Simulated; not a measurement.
## C3H4Se (charge +1): single-point calculation

The run: single-point calculation of C3H4Se, charge +1, multiplicity 3. Method and program: UKS r2SCANh-d3bj/aug-cc-pVTZ.

The geometry comes from this level: PBE0-D4/def2-TZVP.

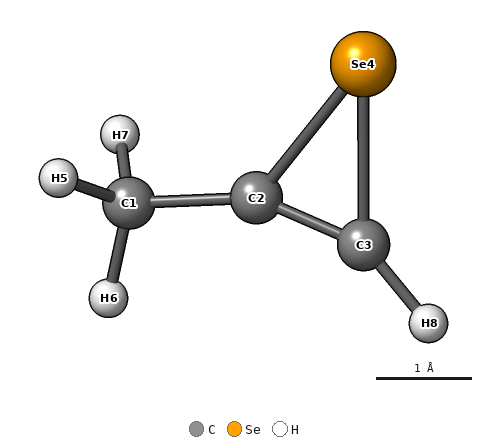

**Figure 1.** The structure (ball-and-stick view, seen at a tilt; atoms are numbered from 1 in the order of the input). Bond lengths as drawn: C–C 1.27 to 1.46 Å, C–H 1.08 to 1.09 Å and C–Se 1.98 to 2.00 Å.

## Input file
```yaml
crystal:
  periodic: [false, false, false]
  atoms:
    - {symbol: C, position_ang: [-0.058641, 1.115612, -0.117381]}
    - {symbol: C, position_ang: [0.101093, -0.331818, -0.035652]}
    - {symbol: C, position_ang: [-0.190658, -1.492141, 0.396394]}
    - {symbol: Se, position_ang: [1.306183, -1.684557, -0.880624]}
    - {symbol: H, position_ang: [0.869001, 1.614111, 0.175304]}
    - {symbol: H, position_ang: [-0.867690, 1.449801, 0.536704]}
    - {symbol: H, position_ang: [-0.281867, 1.412392, -1.145364]}
    - {symbol: H, position_ang: [-0.785323, -2.140500, 1.014620]}
basis:
  gaussian: {orbitals: aug-cc-pVTZ}
total_charge: 1
magnetization: {spin_polarized: true, initial_magnetization: 2}
hamiltonian: {xc: {name: r2SCANh}, dispersion: d3bj}
accuracy: high
scf: {lower_state_search: off}
output: {forces: true}
```

Run on 2 threads of Arm Neoverse V1, 23 GiB of memory available, shared host.

Command:
```bash
dft run in.yaml --threads 2 --pin off --events-out ev --progress --plain --max-ram 4352MiB
```

## Output
```
Error: a molecule whose nuclei and cores have a total charge of 56 cannot have a net charge of 1 together with 2 unpaired electrons
```

## Outcome

- outcome: refused by the program

## What went wrong

The input was spoiled on purpose: the charge and multiplicity don't fit the number of electrons. The program refused the input: “a molecule whose nuclei and cores have a total charge of 56 cannot have a net charge of 1 together with 2 unpaired electrons”

The run behind this (8 atoms in its input) lasted 0.05 s of wall time on 2 threads of Arm Neoverse V1. The machine was shared, and the program was a development build.
